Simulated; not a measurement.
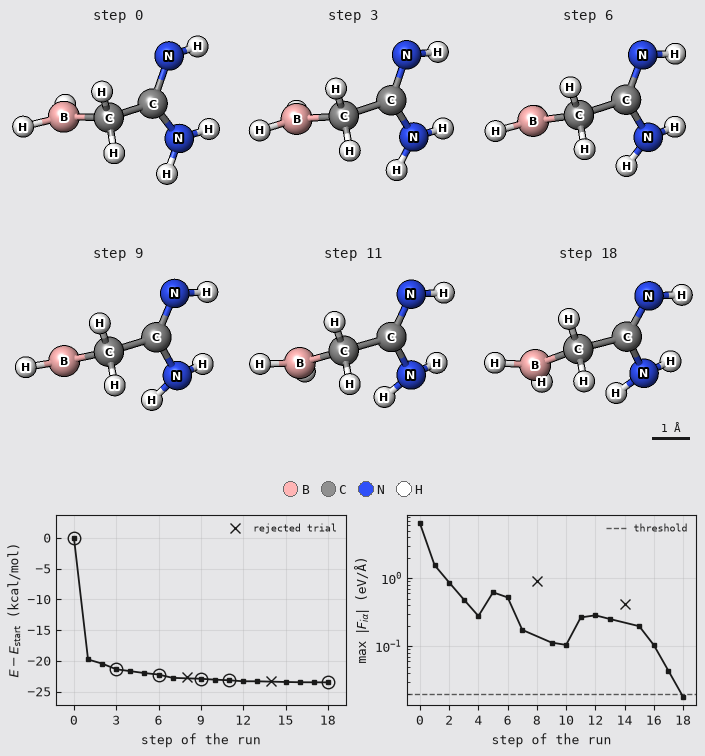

Frames of a relaxation of C2H7BN2, marked on the history of the run. The picture is a ball-and-stick view, seen at a tilt.

The run prepares the start of a later molecular dynamics calculation, from a guessed geometry.

The calculation used RKS LDA/STO-3G. (no spin polarisation; force threshold 0.02 eV/Å; at most 40 steps)

Describe the path.

Answer. Over 16 accepted moves (18 points after the start) the energy falls by 23.5 kcal/mol. The largest force component goes from 6.4 to 0.018 eV/Å. The line search rejected the trial steps at points 8, 14 of the run, counted from 0. The largest move after the best rigid fit is that of an H atom, 1.09 Å. By element the largest moves are H 1.09 Å, N 0.47 Å, B 0.29 Å, C 0.20 Å. Some distances before and after: H–N 0.986 → 1.081 Å, C–N 1.385 → 1.322 Å, C–H 1.154 → 1.105 Å, H–N 1.004 → 1.049 Å. Among the angles between lasting bonds that change: C–N–H 119.2° → 105.1°, H–N–H 120.9° → 111.8°, N–C–N 119.1° → 127.6°. Among other motions, groups turn about C–C by about 30°, B–C by about 25°. From step 0 to 3: an H atom moves most (0.23 Å), energy −21.4 kcal/mol. From step 3 to 6: an H atom moves most (0.20 Å), energy −0.86 kcal/mol. From step 6 to 9: an H atom moves most (0.25 Å), energy −0.69 kcal/mol. From step 9 to 11: an H atom moves most (0.24 Å), energy −0.25 kcal/mol. From step 11 to 18: an H atom moves most (0.30 Å), energy −0.34 kcal/mol.

| step | E − E(0), kcal/mol | largest force component, eV/Å | note |
| --- | --- | --- | --- |
| 0 | 0.00 | 6.4194 |  |
| 1 | -19.78 | 1.5629 |  |
| 2 | -20.45 | 0.8679 |  |
| 3 | -21.37 | 0.4883 |  |
| 4 | -21.68 | 0.2790 |  |
| 5 | -21.99 | 0.6229 |  |
| 6 | -22.23 | 0.5240 |  |
| 7 | -22.77 | 0.1745 |  |
| 8 | -22.71 | 0.9219 | rejected |
| 9 | -22.92 | 0.1136 |  |
| 10 | -23.07 | 0.1050 |  |
| 11 | -23.16 | 0.2661 |  |
| 12 | -23.32 | 0.2860 |  |
| 13 | -23.33 | 0.2520 |  |
| 14 | -23.26 | 0.4125 | rejected |
| 15 | -23.44 | 0.1978 |  |
| 16 | -23.48 | 0.1042 |  |
| 17 | -23.49 | 0.0436 |  |
| 18 | -23.50 | 0.0181 |  |

Limits of the set-up: STO-3G is a minimal basis, so the numbers are rough.

Run time: the LDA/STO-3G relaxation behind this (12 atoms in its input) took 46 s of wall time on one thread of Arm Neoverse N1, with a peak memory of 0.11 GiB. The command was `dft run input.yaml --threads 1 --pin off --max-ram 2048MiB --backend cpu --events-out ev --progress --plain --runs-dir out`. The host was shared, and the program was a development build.
